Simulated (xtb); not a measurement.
Energy and gradient calculation of CH2InN

The run: energy and gradient calculation of CH2InN (InH2(CN)). Method and program: GFN-FF (xtb 6.7.1).

The geometry comes from this level: GFN2-xTB.

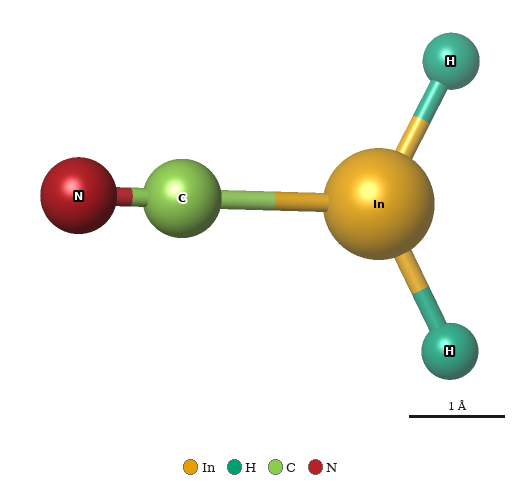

Fig. 1: The structure (ball-and-stick view, seen at a tilt). Sticks mark near contacts.

Input file (start.xyz)
```
5

In     0.388840     0.677450     0.001560
H      2.110710     0.593290     0.054450
H     -0.539050     2.131330    -0.025030
C     -0.695170    -1.203410    -0.018850
N     -1.265330    -2.198670    -0.012130
```

Run as:
```bash
xtb start.xyz --grad --chrg 0 --gff > start.out
```

Output
```
* xtb version 6.7.1
   ID    Z sym.   atoms
    1   49 In     1
    2    1 H      2, 3
    3    6 C      4
    4    7 N      5

           -------------------------------------------------
          |                Calculation Setup                |
           -------------------------------------------------

          program call               : xtb start.xyz --grad --chrg 0 --gff
          coordinate file            : start.xyz
          omp threads                :                     1

          ==================== Thresholds ====================
          CN  :   150.00000
          rep :   500.00000
          disp:  2500.00000
          HB1 :   250.00000
          HB2 :   450.00000

          Pauling EN used:
          Z : 1  EN :  2.20
          Z : 6  EN :  2.55
          Z : 7  EN :  3.04
          Z :49  EN :  1.78
          electric field strengths (au): 0.000

           -------------------------------------------------
          |           Force Field Initialization            |
           -------------------------------------------------

          distances ...
          ----------------------------------------
          generating topology and atomic info file ...
          pair mat ...
          computing topology distances matrix with Floyd-Warshall algo ...
          making topology EEQ charges ...
          #fragments for EEQ constrain: 1
          ----------------------------------------
          generating topology and atomic info file ...
          pair mat ...
          computing topology distances matrix with Floyd-Warshall algo ...
          making topology EEQ charges ...
          #fragments for EEQ constrain: 1
          rings ...
          # BATM   4
          # H in HB   2

  atom   neighbors  erfCN metchar sp-hybrid imet pi  qest     coordinates
    1  In      3    2.75   0.05         2    1    0   0.105    0.734801    1.280195    0.002948
    2  H       1    0.96   0.01         0    0    0   0.046    3.988664    1.121156    0.102896
    3  H       1    0.96   0.01         0    0    0   0.046   -1.018657    4.027630   -0.047300
    4  C       2    1.91   0.00         1    0    1   0.073   -1.313681   -2.274115   -0.035621
    5  N       1    0.98   0.00         1    0    1  -0.269   -2.391127   -4.154884   -0.022922

          #atoms :   5
          #bonds :   4
          #angl  :   4
          #tors  :   0
          #nmol  :   1
          #optfrag :   1
           -------------------------------------------------
          |                   G F N - F F                   |
          |          A general generic force-field          |
          |                  Version 1.0.3                  |
           -------------------------------------------------
          Number of HB bonds (bound hydrogen)     12
          Number of HB bonds (unbound hydrogen)   0
          Number of XB bonds                      0

 E+G (total)                   0 d,  0 h,  0 min,  0.000 sec
 distance/D3 list               ...        0 min,  0.000 sec (  1.293%)
 non bonded repulsion           ...        0 min,  0.000 sec ( 17.491%)
 dCN                            ...        0 min,  0.000 sec (  2.736%)
 EEQ energy and q               ...        0 min,  0.000 sec ( 10.406%)
 D3                             ...        0 min,  0.000 sec ( 16.011%)
 EEQ gradient                   ...        0 min,  0.000 sec (  4.138%)
 bonds                          ...        0 min,  0.000 sec ( 10.329%)
 bend and torsion               ...        0 min,  0.000 sec (  6.704%)
 bonded ATM                     ...        0 min,  0.000 sec (  4.563%)
 HB/XB (incl list setup)        ...        0 min,  0.000 sec ( 17.178%)

         :::::::::::::::::::::::::::::::::::::::::::::::::::::
         ::                     SUMMARY                     ::
         :::::::::::::::::::::::::::::::::::::::::::::::::::::
         :: total energy              -0.686851382815 Eh    ::
         :: gradient norm              0.029543034171 Eh/a0 ::
         ::.................................................::
         :: bond energy               -0.696570715483 Eh    ::
         :: angle energy               0.000067778326 Eh    ::
         :: torsion energy             0.000000000000 Eh    ::
         :: repulsion energy           0.038964451953 Eh    ::
         :: electrostat energy        -0.027930863374 Eh    ::
         :: dispersion energy         -0.001389335404 Eh    ::
         :: HB energy                  0.000000000000 Eh    ::
         :: XB energy                  0.000000000000 Eh    ::
         :: bonded atm energy          0.000007301167 Eh    ::
         :: external energy            0.000000000000 Eh    ::
         :: add. restraining           0.000000000000 Eh    ::
         :: total charge               0.000000000000 e     ::
         :::::::::::::::::::::::::::::::::::::::::::::::::::::

           -------------------------------------------------
          |                Property Printout                |
           -------------------------------------------------

molecular dipole:
                 x           y           z       tot (Debye)
 q only:        0.839       1.459       0.005       4.279

           -------------------------------------------------
          | TOTAL ENERGY               -0.686851382815 Eh   |
          | GRADIENT NORM               0.029543034171 Eh/α |
           -------------------------------------------------
########################################################################
[WARNING] Runtime exception occurred
-1- gfnff_setup: Could not read topology file.
########################################################################

------------------------------------------------------------------------
------------------------------------------------------------------------
 total:
 *  cpu-time:     0 d,  0 h,  0 min,  0.002 sec
 * ratio c/w:     0.999 speedup
 SCF:
 *  cpu-time:     0 d,  0 h,  0 min,  0.000 sec
 * ratio c/w:     0.995 speedup
```

Standard error
```
normal termination of xtb
```

Summary

- outcome: converged
- total energy: −0.686851 hartree
- dispersion energy: −0.001389 hartree
- largest force: 1.205 eV/Å
- dipole moment: 4.28 D
- hardware: 1 thread of Intel Xeon (Granite Rapids), 64 GiB of memory available, shared host
- peak memory: 0.069 GiB
